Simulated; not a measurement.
**Single-point calculation, with input and output: SbAs**

System: SbAs (slab, 4 atoms in the cell).
Method: DFT PBE+D3(BJ), scalar-relativistic, plane waves, PAW, no spin polarisation.

Figures and captions count atoms from 1; the log counts them from 0 in places.

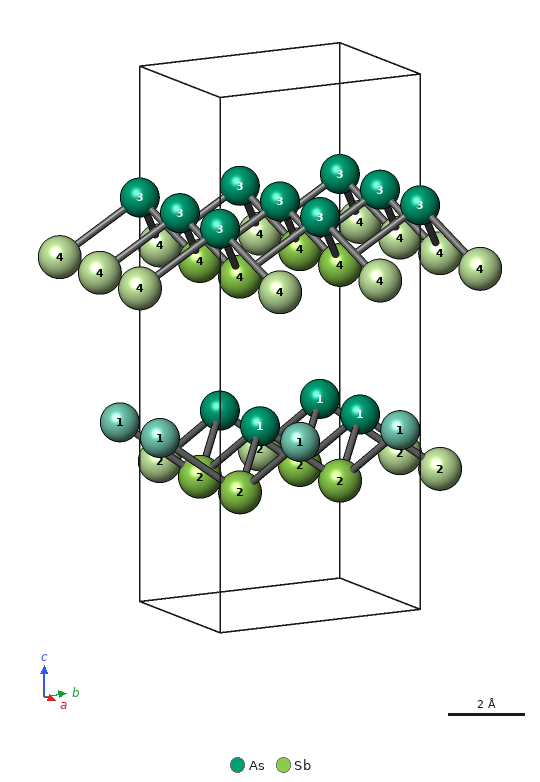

The structure as given in the input (ball-and-stick view of the 2 × 2 repeat of the cell, with the vacuum cut short, seen slightly off an axis; neighbours outside the cell are drawn fainter; atoms are numbered from 1 in the order of the input).

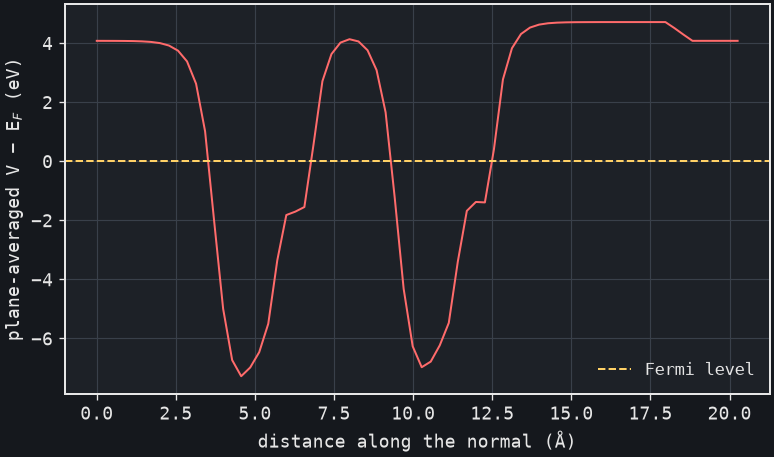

Plane average of the electrostatic potential energy of an electron across the cell, from the Fermi level. The vacuum level lies 4.71 eV above the Fermi level on the upper side and 4.07 eV on the lower.

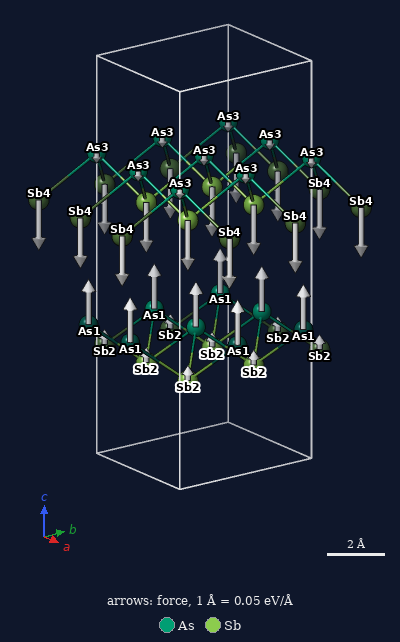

Forces on the atoms as white arrows (ball-and-stick view of the 2 × 2 repeat of the cell, with the vacuum cut short, seen slightly off an axis; neighbours outside the cell are drawn fainter; atoms are numbered from 1 in the order of the input). The largest act on Sb4 (0.09 eV/Å); As1 (0.08 eV/Å); Sb2 (0.03 eV/Å). The geometry is not a stationary point of this energy.

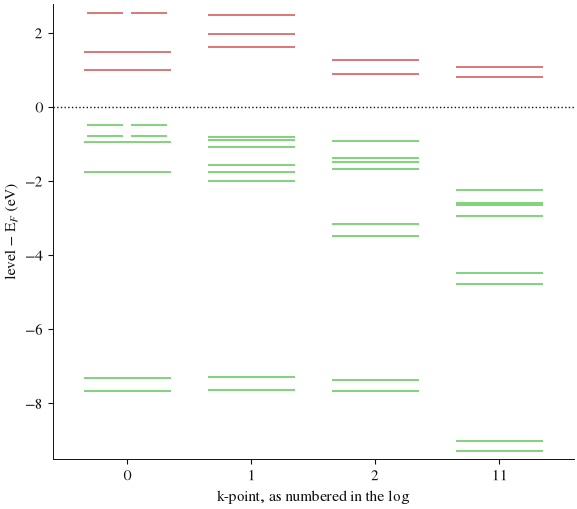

Kohn–Sham levels near the Fermi level (dotted) at the few k-points that the log prints; levels within 0.02 eV of each other stand side by side. Among these points the highest filled and lowest empty levels are 1.30 eV apart; the gap on the full mesh, 1.02 eV, has an edge at a point that isn't printed.

The input and output of the run follow.

The input:
```yaml
crystal:
  lattice:
    - [3.8235738405, 0.0, 0.0]
    - [-1.9117869203, 3.3113120791, 0.0]
    - [0.0, 0.0, 20.5389611575]
  atoms:
    - { symbol: As, position: [0.3333333333, 0.6666666667, 0.2930761947] }
    - { symbol: Sb, position: [0.6666666667, 0.3333333333, 0.2190957939] }
    - { symbol: As, position: [1.0, 1.0, 0.5730066417] }
    - { symbol: Sb, position: [0.6666666667, 1.3333333333, 0.4990262409] }
basis:
  ecutwfc: 420
kpoints:
  mp_grid: { grid: [9, 9, 1] }
hamiltonian:
  xc: pbe
  dispersion: d3bj
scf:
  occupations: { method: gaussian, width: 0.05 }
output:
  forces: true
  eigenvalues: true
efield:
  axis: 3
  dipole_correction: true
  ramp_width: 0.04
```

Launch command:
```bash
dft run input.yaml --threads 1 --pin off --max-ram 3072MiB --backend cpu --events-out ev --progress --plain --runs-dir out
```

What the program printed:
```
Engine: dft, x86_64-unknown-linux-gnu
Pseudopotentials: kind: paw
Pseudopotential: As, paw, valence charge 15, recommended cutoff 420 eV (normal), As.paw
Pseudopotential: Sb, paw, valence charge 15, recommended cutoff 420 eV (normal), Sb.paw
Functional definition: PBE
  parameter kappa = 0.804
  parameter beta = 0.06672455060314922
  exchange = pbe_x(kappa = kappa, mu = beta*pi^2/3)
  correlation = pbe_c(beta = beta)
Crystal: 4 atoms, lattice volume = 260.045 Å³
Basis set: ecut = 420 eV, 5109 PW (Γ), exchange–correlation on 54×54×288 points (8 copies of the dense FFT grid, shifted against one another)
Bands: 36, of which v1, the nominal top of the filled ones, is band 30 counted from 1 (29 counted from 0)
Symmetry: 6 space group operations
Space group: P3m1 (ITA 156), of the structure as read, at distance tolerance 6.4e-5 Å
k-points: 12 of 81 (time reversal used)
Non-local potential: As, projectors of the file, l = 0: 2, l = 1: 2, l = 2: 3, l = 3: 1
Non-local potential: Sb, projectors of the file, l = 0: 2, l = 1: 2, l = 2: 2, l = 3: 2
PAW form: soft (Blöchl's): semilocal exchange-correlation on the pseudo side does not see the compensation charge
PAW one-centre angular grid: As, 590 points (default); XC on 64 Gauss nodes
PAW one-centre angular grid: Sb, 590 points (default); XC on 64 Gauss nodes
Initial density: superposition of atomic densities (neutral atoms: chi_scale 0, normalization atom), corrected by the library's trained network
Initial wavefunctions: pseudopotential atomic-orbital guess
Functional: x = pbe(κ = 0.804, μ = 0.2195149727645171), c = pbe(β = 0.06672455060314922)
SCF iter   1: F=—  HF=-22682.130363 eV  |F-HF|=—  |Δ(HF+E_count)|=         —  Δρ=1.66e-3  dr2=3.75e-2  ethr=1.77e-3  p=-0.063 e·Å  D=-4.39e-2 V/Å  ΔV_dip=0.90 eV  dr2_dipole=1.56e-2  V_vac-E_F(+/−)=4.90/4.00 eV  ⟨swp⟩=8.6  Hψ=1971  notcnv=0
efield: sawtooth ramp at fractional position 0.8761 (placed from the atoms, in the widest stretch of the axis that holds none; the zero of the levels goes with the place), width 0.0400; the density the first Hamiltonian is built on has a dipole p = -0.063 e·Å; the dipole correction subtracts the counter field D = -4.39e-2 V/Å, which shifts the + side's vacuum level by +0.90 eV against the − side's; the planar-averaged density in the ramp window peaks in size at 1.2e-4 e/Å³
preconditioner: auto → Resta (q_TF=auto, 2.137 Å⁻¹)  ε∞=2.7  [insulator: Δε(μ)=0.976 eV  Ē_g=8.002 eV  σ=0.050 eV  W_gap=1.00  n_scr=54 (ndim 8)  ℏωp=10.3 eV  f_vac=0.505  D(μ)=0.00/eV (n_scr^D=0)  ε∞_Penn≈2.7  vacuum switching on, ρ_ref=4.6e-3 e/Å³]
SCF iter   2: F=—  HF=-22682.130938 eV  |F-HF|=—  |Δ(HF+E_count)|=   5.76e-4  Δρ=1.40e-3  dr2=3.12e-2  ethr=6.26e-5  p=-0.025 e·Å  D=-1.71e-2 V/Å  ΔV_dip=0.35 eV  dr2_dipole=1.53e-2  V_vac-E_F(+/−)=4.65/4.30 eV  ⟨swp⟩=2.7  Hψ=650  notcnv=0  defer=23
SCF iter   3: F=—  HF=-22682.126260 eV  |F-HF|=—  |Δ(HF+E_count)|=   4.68e-3  Δρ=5.69e-4  dr2=1.38e-3  ethr=5.20e-5  p=-0.046 e·Å  D=-3.21e-2 V/Å  ΔV_dip=0.66 eV  dr2_dipole=2.98e-5  V_vac-E_F(+/−)=4.76/4.10 eV  ⟨swp⟩=2.2  Hψ=518  notcnv=0  defer=23
SCF iter   4: F=—  HF=-22682.127032 eV  |F-HF|=—  |Δ(HF+E_count)|=   7.72e-4  Δρ=2.74e-4  dr2=2.06e-4  ethr=2.30e-6  p=-0.046 e·Å  D=-3.17e-2 V/Å  ΔV_dip=0.65 eV  dr2_dipole=1.45e-5  V_vac-E_F(+/−)=4.73/4.08 eV  ⟨swp⟩=2.0  Hψ=649  notcnv=0  defer=23
SCF iter   5: F=—  HF=-22682.127112 eV  |F-HF|=—  |Δ(HF+E_count)|=   7.96e-5  Δρ=1.78e-4  dr2=9.70e-5  ethr=3.43e-7  p=-0.046 e·Å  D=-3.18e-2 V/Å  ΔV_dip=0.65 eV  dr2_dipole=1.45e-5  V_vac-E_F(+/−)=4.71/4.06 eV  ⟨swp⟩=2.0  Hψ=769  notcnv=0  defer=23
SCF iter   6: F=—  HF=-22682.127122 eV  |F-HF|=—  |Δ(HF+E_count)|=   1.01e-5  Δρ=5.94e-5  dr2=3.38e-5  ethr=1.62e-7  p=-0.045 e·Å  D=-3.12e-2 V/Å  ΔV_dip=0.64 eV  dr2_dipole=3.96e-7  V_vac-E_F(+/−)=4.71/4.07 eV  ⟨swp⟩=2.0  Hψ=670  notcnv=0  defer=22
SCF iter   7: F=—  HF=-22682.127124 eV  |F-HF|=—  |Δ(HF+E_count)|=   1.47e-6  Δρ=5.80e-5  dr2=2.21e-5  ethr=5.64e-8  p=-0.045 e·Å  D=-3.10e-2 V/Å  ΔV_dip=0.64 eV  dr2_dipole=6.51e-7  V_vac-E_F(+/−)=4.71/4.07 eV  ⟨swp⟩=2.0  Hψ=711  notcnv=0  defer=22
SCF iter   8: F=—  HF=-22682.127120 eV  |F-HF|=—  |Δ(HF+E_count)|=   3.91e-6  Δρ=3.17e-5  dr2=3.26e-6  ethr=3.69e-8  p=-0.045 e·Å  D=-3.10e-2 V/Å  ΔV_dip=0.64 eV  dr2_dipole=2.24e-7  V_vac-E_F(+/−)=4.71/4.07 eV  ⟨swp⟩=2.0  Hψ=455  notcnv=0  defer=22
SCF iter   9: F=-22682.127119 eV  HF=-22682.127119 eV  |F-HF|=1.48e-9  |Δ(HF+E_count)|=   5.99e-7  Δρ=3.67e-6  dr2=4.25e-8  ethr=1.67e-10  p=-0.044 e·Å  D=-3.09e-2 V/Å  ΔV_dip=0.64 eV  dr2_dipole=5.16e-10  V_vac-E_F(+/−)=4.71/4.07 eV  ⟨swp⟩=9.5  Hψ=2336  notcnv=0
SCF 1 converged in 9 iterations: F = -22682.127119 eV  dr2 = 4.25e-8
  greatest PAW one-centre occupation: 0.999 electrons in one spin orbital (limit 2), on the As atom at site 0 (counted from 0), in its partial waves of l = 2
SCF converged after 9 iterations
Free energy (F): -22682.127119 eV
Harris-Foulkes:  -22682.127119 eV  (|F-HF|=1.48e-9)
Internal energy: -22682.127119 eV  (E = F + TS)
E sigma→0 (E₀):  -22682.127119 eV
Fermi energy:    1.406193 eV
Dipole field:    D = -0.030906 V/Å  (p = -0.044415 e·Å, saw-weighted, corrected)
Work function:   Φ+ = 4.7088 eV   Φ− = 4.0741 eV
Levels:          The Fermi level and band energies are counted from a zero that moves with the ramp; work functions are not
--- Per-component energies (eV) ---
  E_band       = -1322.974985
  E_kinetic    = 617.496209
  E_local      = -30097.346037  (includes V_loc(G=0)·N_el)
  E_nonlocal   = -617.066904
  E_hartree    = 14822.694645
  E_xc         = -433.855572
  E_vxc        = -348.652781  (∫ρ·V_xc dr)
  E_paw        = -12819.816261  (= ΣΔE_a)
  E_vpaw       = -522.794523  (= ΣTr[D̂ρ^β])
  E_aug_tail   = 0.000014  (compensation charges beyond the density's cutoff)
  E_efield     = 0.000686  (sawtooth field / dipole correction)
  E_vefield    = 0.001373  (∫n·V_field dr)
  E_ewald      = 5846.817303
  E_disp       = -1.051201  (pairwise vdW)
  E_smearing   = -0.000000  (= −TS)
  E_closure    = 0.000000  (closes the sum)
  Σ components = -22682.127119   (vs F -22682.127119, Δ=0.00e0)
--- Forces (eV/Å), atoms counted from 1 ---
  atom   1  As     0.00000000    -0.00000000     0.08311815
  atom   2  Sb    -0.00000000     0.00000000     0.02844749
  atom   3  As    -0.00000000     0.00000000    -0.01935772
  atom   4  Sb     0.00000000    -0.00000000    -0.09219882
  max |Σ_I F_I| component: 9.09e-6 eV/Å
--- Band table (eV; the first three rows and the last of 12) ---
  k-point 0: bands = ["-34.4368", "-34.4368", "-34.4144", "-34.4144", "-34.4040", "-34.1466", "-34.1466", "-34.1232", "-34.1232", "-34.1123", "-27.9243", "-27.9243", "-27.8516", "-27.8516", "-27.8339", "-27.6416", "-27.6416", "-27.5693", "-27.5693", "-27.5518", "-11.8987", "-11.6097", "-6.2551", "-5.9142", "-0.3462", "0.4466", "0.6095", "0.6095", "0.8978", "0.8978", "2.3984", "2.8701", "3.9383", "3.9383", "4.2264", "4.2264"]
  k-point 1: bands = ["-34.4368", "-34.4365", "-34.4145", "-34.4144", "-34.4039", "-34.1466", "-34.1463", "-34.1232", "-34.1232", "-34.1122", "-27.9247", "-27.9221", "-27.8529", "-27.8519", "-27.8327", "-27.6419", "-27.6394", "-27.5706", "-27.5696", "-27.5506", "-11.7519", "-11.4629", "-6.2276", "-5.8944", "-0.6076", "-0.3660", "-0.1695", "0.3062", "0.5192", "0.5946", "3.0189", "3.3540", "3.8855", "4.2145", "4.2200", "4.5045"]
  k-point 2: bands = ["-34.4367", "-34.4358", "-34.4146", "-34.4144", "-34.4035", "-34.1465", "-34.1456", "-34.1234", "-34.1232", "-34.1118", "-27.9257", "-27.9165", "-27.8561", "-27.8526", "-27.8296", "-27.6429", "-27.6338", "-27.5737", "-27.5703", "-27.5474", "-11.3227", "-11.0336", "-6.2691", "-5.9589", "-2.0784", "-1.7652", "-0.2782", "-0.0800", "0.0104", "0.4903", "2.2992", "2.6570", "4.4887", "4.5935", "4.8776", "4.8947"]
  k-point 11: bands = ["-34.4353", "-34.4352", "-34.4149", "-34.4145", "-34.4026", "-34.1451", "-34.1450", "-34.1236", "-34.1233", "-34.1109", "-27.9185", "-27.9126", "-27.8599", "-27.8577", "-27.8224", "-27.6357", "-27.6299", "-27.5776", "-27.5754", "-27.5403", "-9.3096", "-9.0188", "-7.8916", "-7.6063", "-3.3741", "-3.0878", "-1.5403", "-1.2386", "-1.1903", "-0.8478", "2.1970", "2.4861", "4.2807", "4.5600", "4.7763", "5.5040"]
```

Summary:

- outcome: converged
- electrons treated: 60
- free energy: −22682.1271 eV
- work function, top face: 4.71 eV
- work function, bottom face: 4.07 eV
- Fermi energy: 1.406 eV
- gap on the k-point mesh: 1.02 eV
- work function (upper face): 4.71 eV
- largest force (length of the vector): 0.092 eV/Å
- hardware: 1 thread of Intel Xeon @ 2.50GHz (Skylake/Cascade Lake), 32 GiB of memory available, shared host
- wall time: 9.8 s
- peak memory: 0.51 GiB
